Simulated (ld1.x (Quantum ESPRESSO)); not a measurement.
**Pseudopotential generation for iodine: TM, PBE**

Task: generate the file, and judge it by its errors in other configurations, its logarithmic derivatives, its ghosts and its cutoff.

The numbers are computed with ld1.x (Quantum ESPRESSO) 7.5 (PBE, scalar-relativistic, spin-unpolarised reference atom).

### 1 The atom and the settings

Typed settings, in words:

```json
{
 "element": "iodine (I, Z = 53)",
 "type": "norm-conserving Troullier–Martins (Kleinman–Bylander form)",
 "frozen core": "[Kr] 4d10",
 "valence charge": "7",
 "reference configuration": "5s2 5p5",
 "partial waves": "5p (bound): rc 2.15 bohr; 5d channel at -0.2 Ry: rc 1.95 bohr; 5s (bound): rc 1.35 bohr",
 "local potential": "the s channel",
 "core correction": "a·sin(br)/r model core inside 0.65 bohr"
}
```

The nodes and maxima of the atom's own shells, from an earlier all-electron run, set the scale for the radii.

All-electron outer shells of the reference configuration (PBE, scalar-relativistic, ld1.x):

| shell | level (eV) | outermost node (bohr) | outermost maximum (bohr) |
| --- | --- | --- | --- |
| 4p | -127.57 | 0.37 | 0.72 |
| 4d | -50.28 | 0.35 | 0.78 |
| 5s | -17.41 | 0.88 | 1.70 |
| 5p | -7.09 | 0.96 | 2.02 |

### 2 Generating the potential

I.in reads:

```
 &input
   title='I', zed=53., rel=1, dft='PBE', iswitch=3,
   config='[Kr] 4d10 5s2 5p5 5d-2',
   nld=3, rlderiv=2.35, eminld=-3.0, emaxld=5.0, deld=0.02
 /
 &inputp
   pseudotype=2, tm=.true., lloc=0,
   nlcc=.true., rcore=0.65,
   file_pseudopw='I.UPF', file_wfcaegen='ae.wfc', file_wfcncgen='nc.wfc', file_beta='beta', file_chi='chi'
 /
3
5P  2  1   5.00   0.00  2.15  2.15  0.0
5D  3  2  -2.00  -0.20  1.95  1.95  0.0
5S  1  0   2.00   0.00  1.35  1.35  0.0
 &test
   configts(1)='5s2 5p5'
 /
```

Started as:

```sh
ld1.x < I.in > I.out
```

The output, I.out (without the banner and most projector matrices):

```text
     Program LD1 v.7.5
     --------------------------- All-electron run ----------------------------

     I
     scalar relativistic calculation

     atomic number is 53.00
     dft =PBE   lsd =0 sic =0 latt =0  beta=0.20 tr2=1.0E-14
     Exchange-correlation= PBE
                           (   1   4   3   4   0   0   0)
     mesh =1247 r(mesh) =  99.95380 a.u. xmin = -7.00 dx = 0.01250
     1 Ry =  13.60569312 eV, c = 137.03599908

     n l     nl                  e(Ry)          e(Ha)          e(eV)
     1 0     1S 1( 2.00)     -2424.3583     -1212.1792    -32985.0753
     2 0     2S 1( 2.00)      -374.5694      -187.2847     -5096.2757
     2 1     2P 1( 6.00)      -336.1798      -168.0899     -4573.9590
     3 0     3S 1( 2.00)       -75.5998       -37.7999     -1028.5883
     3 1     3P 1( 6.00)       -63.1611       -31.5805      -859.3504
     4 0     4S 1( 2.00)       -13.2735        -6.6367      -180.5947
     4 1     4P 1( 6.00)        -9.3762        -4.6881      -127.5694
     3 2     3D 1(10.00)       -44.5378       -22.2689      -605.9680
     4 2     4D 1(10.00)        -3.6954        -1.8477       -50.2791
     5 0     5S 1( 2.00)        -1.2794        -0.6397       -17.4072
     5 1     5P 1( 5.00)        -0.5208        -0.2604        -7.0858

     final scf error:  6.9E-15 reached in  24 iterations

     Etot =  -14232.800439 Ry,   -7116.400219 Ha, -193647.115053 eV

     Ekin =   14939.887313 Ry,    7469.943657 Ha,  203267.522078 eV
     Encl =  -34438.631382 Ry,  -17219.315691 Ha, -468561.450163 eV
     Eh   =    5627.968328 Ry,    2813.984164 Ha,   76572.409982 eV
     Exc  =    -362.024698 Ry,    -181.012349 Ha,   -4925.596949 eV

     normalization and overlap integrals

     s(1S/1S) =  1.000000  <r> =   0.0272  <r2> =    0.0010  r(max) =   0.0175
     s(2S/2S) =  1.000000  <r> =   0.1172  <r2> =    0.0162  r(max) =   0.0995
     s(2P/2P) =  1.000000  <r> =   0.1025  <r2> =    0.0128  r(max) =   0.0794
     s(3S/3S) =  1.000000  <r> =   0.3141  <r2> =    0.1127  r(max) =   0.2843
     s(3P/3P) =  1.000000  <r> =   0.3121  <r2> =    0.1130  r(max) =   0.2807
     s(4S/4S) =  1.000000  <r> =   0.7400  <r2> =    0.6185  r(max) =   0.6820
     s(4P/4P) =  1.000000  <r> =   0.7920  <r2> =    0.7147  r(max) =   0.7169
     s(3D/3D) =  1.000000  <r> =   0.2886  <r2> =    0.0986  r(max) =   0.2327
     s(4D/4D) =  1.000000  <r> =   0.9213  <r2> =    0.9944  r(max) =   0.7825
     s(5S/5S) =  1.000000  <r> =   1.9657  <r2> =    4.3827  r(max) =   1.6984
     s(5P/5P) =  1.000000  <r> =   2.4752  <r2> =    7.0926  r(max) =   2.0233

     ------------------------ End of All-electron run ------------------------

     --------------------- Generating NC pseudopotential ---------------------

      Generating local pot.: lloc=0, matching radius rcloc =   1.3500

      Computing core charge for nlcc:

       r > 0.66 : true rho core
       r < 0.66 : rho core = a sin(br)/r    a=  43.17  b=   2.83

      Integrated core pseudo-charge :  21.46

      Wfc   5P  rcut= 2.127  Using Troullier-Martins method

      Wfc   5D  rcut= 1.973  Using Troullier-Martins method

     ------------------- End of pseudopotential generation -------------------

     [... the all-electron block is printed once more ...]


     Computing logarithmic derivative in   2.33609
     Computing logarithmic derivative in   2.33609
     Computing the partial wave expansion
       no projector for channel:   0
     R is outside the sphere for l=    1 j= 0.00
     R is outside the sphere for l=    2 j= 0.00

     ---------------------- Testing the pseudopotential ----------------------

     I
     scalar relativistic calculation

     atomic number is 53.00   valence charge is  7.00
     dft =PBE   lsd =0 sic =0 latt =0  beta=0.20 tr2=1.0E-14
     mesh =1247 r(mesh) =  99.95380 xmin = -7.00 dx = 0.01250

     n l     nl             e AE (Ry)        e PS (Ry)    De AE-PS (Ry)
     1 0     5S   1( 2.00)       -1.27940       -1.27939       -0.00001
     2 1     5P   1( 5.00)       -0.52079       -0.52080        0.00000

     eps = 9.2E-16  iter = 16

     Etot =  -14232.800439 Ry,   -7116.400219 Ha, -193647.115053 eV
     Etotps =   -73.414757 Ry,     -36.707379 Ha,    -998.858660 eV

     Ekin =       6.499098 Ry,       3.249549 Ha,      88.424730 eV
     Encl =     -43.258661 Ry,     -21.629330 Ha,    -588.564060 eV
     Ehrt =      18.977481 Ry,       9.488740 Ha,     258.201778 eV
     Ecxc =     -55.898627 Ry,     -27.949313 Ha,    -760.539559 eV
     (Ecc =     -50.267363 Ry,     -25.133682 Ha,    -683.922315 eV)
     Epseu=       0.265951 Ry,       0.132976 Ha,       3.618451 eV

     ---------------------- End of pseudopotential test ----------------------
```

It took 1 s on 1 thread of Neoverse-V2, shared host. (Generation and the later configuration tests together.)

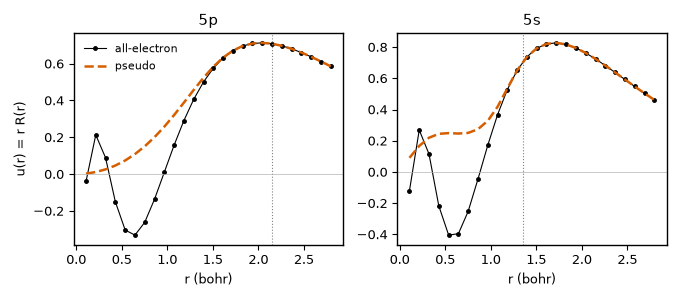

All-electron and pseudo partial waves (5p, 5s), with the matching radii dotted. The curves join 26 sampled radii, too few to resolve the innermost nodes.

### 3 Configuration tests

I.test.in reads:

```
 &input
   title='I', zed=53., rel=1, dft='PBE', iswitch=2,
   config='[Kr] 4d10 5s2 5p5 5d-2'
 /
 &test
   file_pseudo='I.UPF', nconf=8,
   configts(1)='5s2 5p5',
   configts(2)='5s2 5p4',
   configts(3)='5s2 5p3',
   configts(4)='5s2 5p2',
   configts(5)='5s1 5p5',
   configts(6)='5s1 5p6',
   configts(7)='5s2 5p4.5',
   configts(8)='5s2 5p1'
 /
```

Started as:

```sh
ld1.x < I.test.in > I.test.out
```

I.test.out, the pseudopotential blocks:

```text
     ---------------------- Testing the pseudopotential ----------------------

     I
     scalar relativistic calculation

     atomic number is 53.00   valence charge is  7.00
     dft =PBE   lsd =0 sic =0 latt =0  beta=0.20 tr2=1.0E-14
     mesh =1247 r(mesh) =  99.95380 xmin = -7.00 dx = 0.01250

     n l     nl             e AE (Ry)        e PS (Ry)    De AE-PS (Ry)
     1 0     5S   1( 2.00)       -1.27940       -1.27939       -0.00001
     2 1     5P   1( 5.00)       -0.52079       -0.52080        0.00000

     eps = 9.2E-16  iter = 16

     Etot =  -14232.800439 Ry,   -7116.400219 Ha, -193647.115053 eV
     Etotps =   -73.414757 Ry,     -36.707379 Ha,    -998.858660 eV

     Ekin =       6.499098 Ry,       3.249549 Ha,      88.424730 eV
     Encl =     -43.258661 Ry,     -21.629330 Ha,    -588.564060 eV
     Ehrt =      18.977481 Ry,       9.488740 Ha,     258.201778 eV
     Ecxc =     -55.898627 Ry,     -27.949313 Ha,    -760.539559 eV
     (Ecc =     -50.267363 Ry,     -25.133682 Ha,    -683.922315 eV)
     Epseu=       0.265951 Ry,       0.132976 Ha,       3.618451 eV

     ---------------------- End of pseudopotential test ----------------------

     ---------------------- Testing the pseudopotential ----------------------

     I
     [...]
     n l     nl             e AE (Ry)        e PS (Ry)    De AE-PS (Ry)
     1 0     5S   1( 2.00)       -1.92933       -1.92947        0.00014
     2 1     5P   1( 4.00)       -1.12812       -1.12831        0.00019

     eps = 3.0E-15  iter = 12

     Etot =  -14231.982320 Ry,   -7115.991160 Ha, -193635.983973 eV
     Etotps =   -72.596340 Ry,     -36.298170 Ha,    -987.723517 eV
     dEtot_ae =       0.818119 Ry
     dEtot_ps =       0.818418 Ry,   Delta E=      -0.000299 Ry

     [...]
     ---------------------- End of pseudopotential test ----------------------

     ---------------------- Testing the pseudopotential ----------------------

     I
     [...]
     n l     nl             e AE (Ry)        e PS (Ry)    De AE-PS (Ry)
     1 0     5S   1( 2.00)       -2.64620       -2.64727        0.00108
     2 1     5P   1( 3.00)       -1.79929       -1.80018        0.00088

     eps = 8.8E-15  iter =  9

     Etot =  -14230.523651 Ry,   -7115.261826 Ha, -193616.137782 eV
     Etotps =   -71.136792 Ry,     -35.568396 Ha,    -967.865367 eV
     dEtot_ae =       2.276787 Ry
     dEtot_ps =       2.277965 Ry,   Delta E=      -0.001178 Ry

     [...]
     ---------------------- End of pseudopotential test ----------------------

     ---------------------- Testing the pseudopotential ----------------------

     I
     [...]
     n l     nl             e AE (Ry)        e PS (Ry)    De AE-PS (Ry)
     1 0     5S   1( 2.00)       -3.41498       -3.41832        0.00334
     2 1     5P   1( 2.00)       -2.52054       -2.52295        0.00241

     eps = 7.2E-16  iter =  9

     Etot =  -14228.368071 Ry,   -7114.184035 Ha, -193586.809613 eV
     Etotps =   -68.979051 Ry,     -34.489526 Ha,    -938.507805 eV
     dEtot_ae =       4.432368 Ry
     dEtot_ps =       4.435706 Ry,   Delta E=      -0.003338 Ry

     [...]
     ---------------------- End of pseudopotential test ----------------------

     ---------------------- Testing the pseudopotential ----------------------

     I
     [...]
     n l     nl             e AE (Ry)        e PS (Ry)    De AE-PS (Ry)
     1 0     5S   1( 1.00)       -1.98438       -1.98843        0.00405
     2 1     5P   1( 5.00)       -1.17158       -1.17215        0.00057

     eps = 2.1E-16  iter = 12

     Etot =  -14231.175313 Ry,   -7115.587657 Ha, -193625.004094 eV
     Etotps =   -71.787674 Ry,     -35.893837 Ha,    -976.721067 eV
     dEtot_ae =       1.625126 Ry
     dEtot_ps =       1.627083 Ry,   Delta E=      -0.001958 Ry

     [...]
     ---------------------- End of pseudopotential test ----------------------

     ---------------------- Testing the pseudopotential ----------------------

     I
     [...]
     n l     nl             e AE (Ry)        e PS (Ry)    De AE-PS (Ry)
     1 0     5S   1( 1.00)       -1.33222       -1.33528        0.00306
     2 1     5P   1( 6.00)       -0.55997       -0.56002        0.00005

     eps = 8.3E-15  iter = 15

     Etot =  -14232.034993 Ry,   -7116.017496 Ha, -193636.700626 eV
     Etotps =   -72.647842 Ry,     -36.323921 Ha,    -988.424248 eV
     dEtot_ae =       0.765446 Ry
     dEtot_ps =       0.766915 Ry,   Delta E=      -0.001469 Ry

     [...]
     ---------------------- End of pseudopotential test ----------------------

     ---------------------- Testing the pseudopotential ----------------------

     I
     [...]
     n l     nl             e AE (Ry)        e PS (Ry)    De AE-PS (Ry)
     1 0     5S   1( 2.00)       -1.59469       -1.59468       -0.00001
     2 1     5P   1( 4.50)       -0.81530       -0.81535        0.00006

     eps = 4.7E-16  iter = 14

     Etot =  -14232.467336 Ry,   -7116.233668 Ha, -193642.582957 eV
     Etotps =   -73.081549 Ry,     -36.540775 Ha,    -994.325135 eV
     dEtot_ae =       0.333103 Ry
     dEtot_ps =       0.333208 Ry,   Delta E=      -0.000105 Ry

     [...]
     ---------------------- End of pseudopotential test ----------------------

     ---------------------- Testing the pseudopotential ----------------------

     I
     [...]
     n l     nl             e AE (Ry)        e PS (Ry)    De AE-PS (Ry)
     1 0     5S   1( 2.00)       -4.22587       -4.23343        0.00756  !
     2 1     5P   1( 1.00)       -3.28265       -3.28779        0.00513  !

     eps = 2.2E-15  iter =  9

     Etot =  -14225.470376 Ry,   -7112.735188 Ha, -193547.384469 eV
     Etotps =   -66.076893 Ry,     -33.038447 Ha,    -899.021933 eV
     dEtot_ae =       7.330063 Ry
     dEtot_ps =       7.337864 Ry,   Delta E=      -0.007801 Ry

     [...]
     ---------------------- End of pseudopotential test ----------------------
```

Energies count from the reference configuration 5s2 5p5; the error is all-electron less pseudo.

| valence configuration | charge | ΔE all-electron (eV) | error AE − PS (meV) |
| --- | --- | --- | --- |
| 5s2 5p4 | +1 | 11.131 | -4.1 |
| 5s2 5p3 | +2 | 30.977 | -16 |
| 5s2 5p2 | +3 | 60.305 | -45 |
| 5s1 5p5 | +1 | 22.111 | -27 |
| 5s1 5p6 | 0 | 10.414 | -20 |
| 5s2 5p4.5 | +0.5 | 4.532 | -1.4 |
| 5s2 5p1 | +4 | 99.731 | -106 |

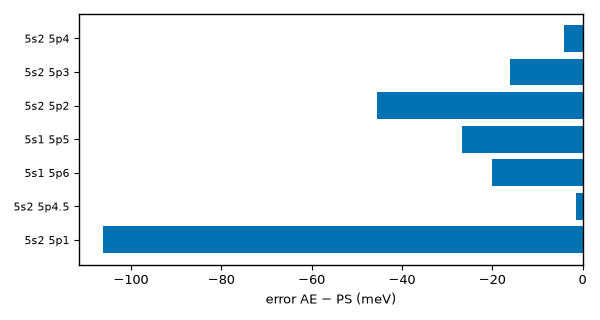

Error of the potential in each test configuration.

### 4 Scattering by logarithmic derivatives

Taken from the files of the generation run. The phase is arctan(r·u′/u) with u = r·R, unwrapped, with energies in Ry. A pole is an energy at which the radial function vanishes at the test radius. The pseudo phase is shifted by a multiple of π to meet the all-electron one at the reference energy. Levels narrower than the energy grid can be missing from the poles. The last column is the largest difference on the grid between −1 and +1 Ry.

| channel | radius (bohr) | reference (Ry) | poles AE | poles PS | window around the reference with phases within 0.05 rad (Ry) | largest difference near zero (rad) |
| --- | --- | --- | --- | --- | --- | --- |
| s | 2.34 | -1.28 | 0.23 | 0.12, 3.06 | below 1.0 | 0.038 |
| p | 2.34 | -0.52 | 1.78 | 1.78 | the whole range | 0.001 |
| d | 2.34 | -0.20 | 4.46 | 3.86 | below 0.8 | 0.054 |

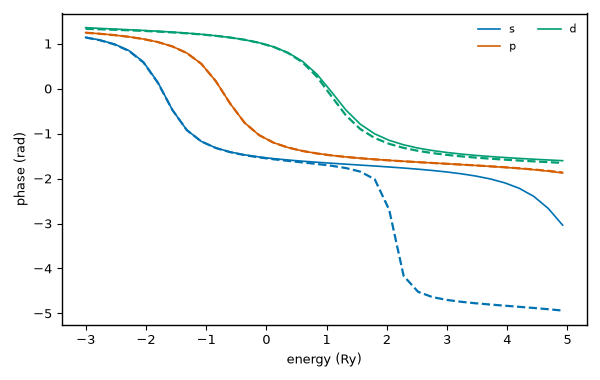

Phases by channel: all-electron solid, pseudo dashed.

### 5 Cutoff and ghost test in a Bessel basis

This step uses the generator's waves and projectors in a separate script. Basis: spherical Bessel functions vanishing at 20 bohr, q² up to the cutoff; potential fixed at the reference.

All-electron valence levels (Ry): 5p -0.5208, 5s -1.2794. The lowest levels of each channel (Ry) by cutoff; the last column sums, over occupied levels, occupation times the distance from the level at 400 Ry. A positive value at high cutoff is not a bound level.

```tsv
cutoff (Ry)	p #1	d #1	s #1	f #1	Σ f·Δε (mRy)
8	-0.4832	0.0502	-1.0926	0.1154	561.8
21	-0.5200	-1.3992	-1.1575	0.1154	247.6
45	-0.5208	-17.1080	-1.2717	0.1154	15.5
70	-0.5208	-17.2080	-1.2758	0.1154	7.2
120	-0.5208	-17.2248	-1.2782	0.1154	2.4
180	-0.5208	-17.2298	-1.2790	0.1154	0.7
230	-0.5208	-17.2359	-1.2793	0.1154	0.2
400	-0.5208	-17.2405	-1.2794	0.1154	0.0
```

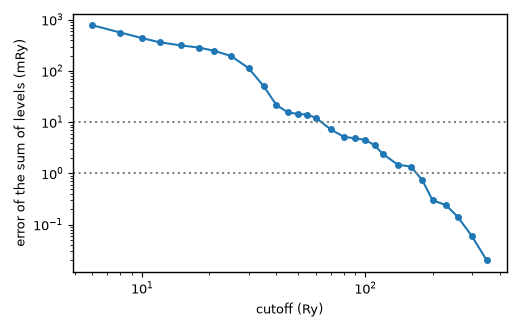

Occupation-weighted error of the valence levels against the cutoff; the dotted lines mark 10 and 1 mRy.

The sum stays within 10 mRy from 70 Ry and within 1 mRy from 180 Ry. The sum leaves out empty levels, which can need more. Ghost test: ghost state, bound below the all-electron valence or empty levels of the same l: d at -234.6 eV.

### 6 Results

| quantity | value |
| --- | --- |
| cutoffs for 10 and 1 mRy, occupied levels | 70 Ry and 180 Ry |
| bound ghosts | d at -234.57 eV |
| largest test error (AE − PS) | -106 meV, for 5s2 5p1 |
| largest phase difference near zero energy, channels read | 0.054 rad |

**Reading.** It has a bound ghost (d), a state that the atom doesn't have, and that rules the file out. The worst unpolarised test, 5s2 5p1, is off by 106 meV on 99.7 eV; by total energies transferability rates as fair for so large an energy. That test lies far up in energy; among those under 40 eV, nearer to bonding, the largest error is 27 meV. It counts as of middling hardness, with 70 Ry needed at the looser tolerance. The tighter tolerance needs 180 Ry, and converged work needs a cutoff nearer that. The slowest occupied level is 5s: taken alone it needs 140 Ry to come within 1 mRy, against 21 Ry for 5p. Of the channels read, d scatters worst near zero energy, by up to 0.05 rad.
